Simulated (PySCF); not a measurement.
## Atomic calculation for Si⁸⁺

System: Si⁸⁺, configuration 1s2 2s2 2p2, multiplicity 3.
Method: unrestricted HF, Sapporo-DZP-2012, spin-free X2C-1e, Gaussian nucleus (PySCF).

Input file:
```python
from pyscf import gto, scf, dft, mp, cc
import basis_set_exchange as bse
mol = gto.M(atom="Si 0 0 0", charge=8, spin=2, symmetry="D2h",
            basis=gto.basis.parse(bse.get_basis("Sapporo-DZP-2012", elements=["Si"], fmt="nwchem", header=False)),
            nucmod="G")
mf = scf.UHF(mol).sfx2c1e()
mf.irrep_nelec = {'Ag': (2, 2), 'B1u': (1, 0), 'B2u': (1, 0)}
mf.kernel()
```

The script is an equivalent of what the driver set up; the driver started from orbitals of its own, so the log can be shorter than this script's would be, and it computed the properties (radii, ⟨L²⟩, response) afterwards. It held the occupations shell by shell, which the script's counts by irreducible representation don't always enforce.

Hardware: 1 thread of Arm Neoverse V2, 23 GiB of memory available, shared host.

The run was one of a batch that the task file lists, launched with:
```bash
OMP_NUM_THREADS=1 python <driver script> TASK.json OUT
```

Log (extracts):
```
damping factor = 0
level_shift factor = 0
DIIS = <class 'pyscf.scf.diis.CDIIS'>
diis_start_cycle = 1
diis_space = 10
diis_damp = 0
SCF conv_tol = 1e-09
SCF conv_tol_grad = None
number electrons alpha = 4  beta = 2
cycle= 1 E= -251.829603490963  delta_E= -0.00387  |g|= 0.0278  |ddm|= 0.0189
cycle= 2 E= -251.829664616807  delta_E= -6.11e-05  |g|= 0.00353  |ddm|= 0.00244
cycle= 3 E= -251.829665627366  delta_E= -1.01e-06  |g|= 1.05e-05  |ddm|= 0.000357
cycle= 4 E= -251.829665627373  delta_E= -6.51e-12  |g|= 5.58e-07  |ddm|= 1.33e-06
converged SCF energy = -251.829665627373  <S^2> = 2.0009935  2S+1 = 3.0006622
```

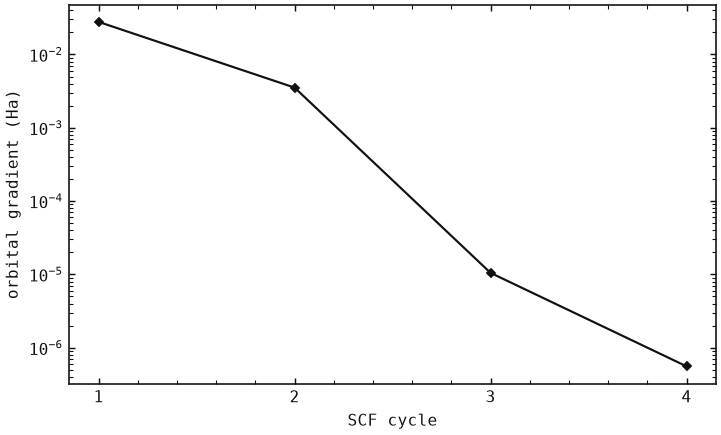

**Figure 1.** Convergence: orbital gradient against the SCF cycle. The residual falls at every step. It goes from 0.028 to 5.6×10⁻⁷ in 4 steps.

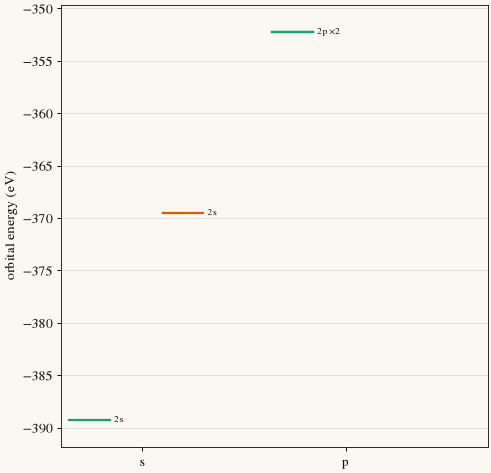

**Figure 2.** Orbital energies of the mean field, from the top down to −389.2 eV, by angular momentum, α spin at the left of each column and β at the right; ×n counts the orbitals under one label. The highest filled orbital is 2p α at −352.2 eV, the lowest empty one p α at −302.7 eV.

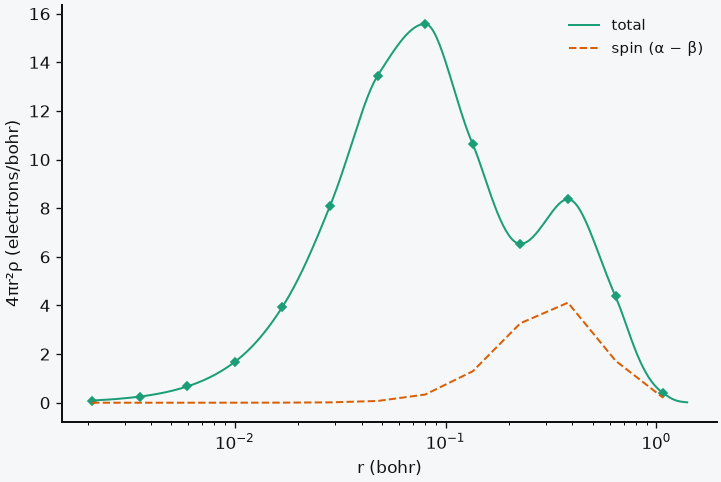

**Figure 3.** Spherically averaged radial density 4πr²ρ of the mean field and its spin part; markers are the stored points, which are sparse, and the line is a monotone interpolation between them. The largest stored value is 15.6 electrons/bohr at r = 0.080 bohr. Root-mean-square radii of the shells: 1s 0.128, 2p 0.519, 2s 0.551 bohr.

What the run reported:

```
      quantity                value
       outcome            converged
  total energy  −251.829666 hartree
          ⟨S²⟩                2.001
          ⟨L²⟩                 2.00
SCF iterations                    4
```

What is odd here:

One thing in this input was made odd on purpose: basis of the neutral atom used for a highly charged ion. The program ran to the end. Its numbers are those of this setting; this run alone doesn't show how far the oddity moves them.

The PySCF run behind this took 0.04 s of wall time on one thread of Arm Neoverse V2. The machine was shared with other jobs. Work shared with other runs, such as the integrals, isn't counted.
